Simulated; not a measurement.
# Gate voltage at the highest density: 1T-GeCl2 monolayer

A layer charged from one gate needs a voltage that grows with the carrier density; the slope is e over the total capacitance.

How it was computed: unnamed code, plane waves with PAW datasets (the program's set soft_2), PBE-D3(BJ); isolated slab, charged sheet 4.5 Å from the outer atoms behind model barriers, atoms held, Fermi-Dirac smearing of 0.02585 eV. The voltage is that of the gate against the layer's Fermi level, from the uncharged case, which has a gap of 2.71 eV.

| run | added electrons (10¹³ per cm²) | gate voltage (V) |
| --- | --- | --- |
| run 1 | −1.00 | −2.03 |
| run 2 | −2.00 | −2.74 |
| run 3 | −4.00 | −4.14 |
| run 4 | −7.00 | −6.25 |
| run 5 | −11.00 | ? |

**Question.** What value belongs in the row marked “?”, and how far can the other rows tell?

A least-squares line through the 4 rows shown has slope 0.7029 and intercept −1.3298; no row lies more than 0.01 V off it. The capacitance is 1.602/0.7029 = 2.28 µF/cm², against 1.97 µF/cm² for plates 4.5 Å apart in vacuum; it is the larger, as where the added charge has its centre outside the outer atoms (not examined here). The intercept is mostly the shift of the Fermi level from inside the gap to the band edge. At −11.00 it gives 0.7029 × (−11.00) + (−1.3298) = −9.06 V, beyond the rows fitted. Rounding and scatter of the rows alone allow about ±0.012 V there.

The run itself gives −9.06 V: a miss of 0.00 V, or 0.0 % of the value. The line holds within the rounding of the rows.

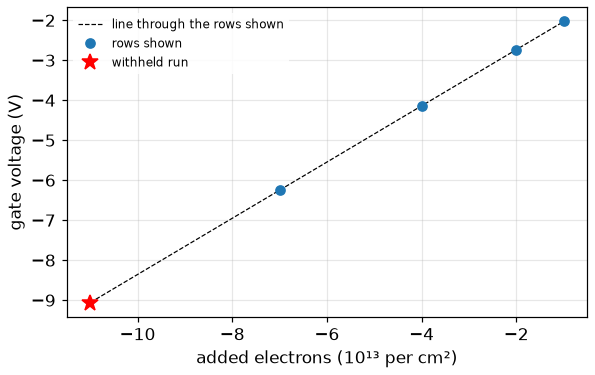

The fit and the withheld run.

Caveats: The gates are model sheets, not atoms, and low densities sample few k-points.

Measured cost of this study's runs, whether or not they are used above (PBE-D3(BJ), GeCl2, 3 atoms, cutoff 420 eV), all on 4 threads of Arm Neoverse V1, shared host:

| run | charge | k-mesh | wall time |
| --- | --- | --- | --- |
| cell relaxation | 0 | 12×12×1 | 32 s |
| SCF, bands and DOS | 0 | 54×54×1 | 89 s |
| SCF and bands | +0.013076 | 54×54×1 | 90 s |
| SCF and bands | +0.026151 | 54×54×1 | 88 s |
| SCF and bands | +0.052303 | 54×54×1 | 94 s |
| SCF and bands | +0.09153 | 54×54×1 | 1.7 min |
| SCF and bands | +0.143833 | 54×54×1 | 1.8 min |
| SCF, bands and DOS | -0.026151 | 54×54×1 | 2.2 min |
| SCF, bands and DOS | -0.078454 | 54×54×1 | 98 s |
| relaxation of atoms | -0.078454 | 18×18×1 | 28 s |
| relaxation of atoms | -0.026151 | 18×18×1 | 28 s |
